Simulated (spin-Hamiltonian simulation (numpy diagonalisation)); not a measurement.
# Two EPR spectra of a boron centre

Both are simulated powder spectra of a spin-1/2 centre with a boron nucleus at 9.5 GHz, from spin Hamiltonians that differ in one respect. Spectrum 1 has spin S = 1/2; g = 2.0064; A⊥(¹¹B) = 198 MHz and A∥(¹¹B) = 229 MHz; three neighbouring Br atoms with an isotropic coupling of 68.8 MHz and a dipolar one of 16.0 MHz to ⁸¹Br.

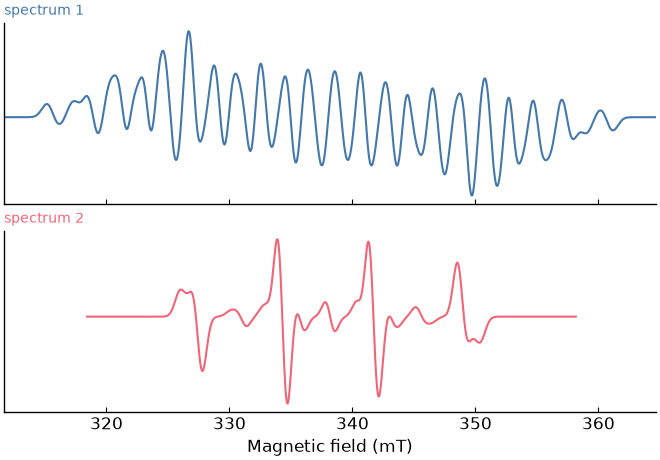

**What was changed for spectrum 2?**

The neighbouring atoms with a nuclear spin changed: three Br (68.8 MHz to ⁸¹Br) in the first, none in the second. In spectrum 1: the three neighbouring Br atoms divide every line further, ⁸¹Br by steps of 2.4 mT on average over all directions and ⁷⁹Br by a 7 % smaller one. Spectrum 2 has no neighbouring nuclei that would split or broaden its lines.
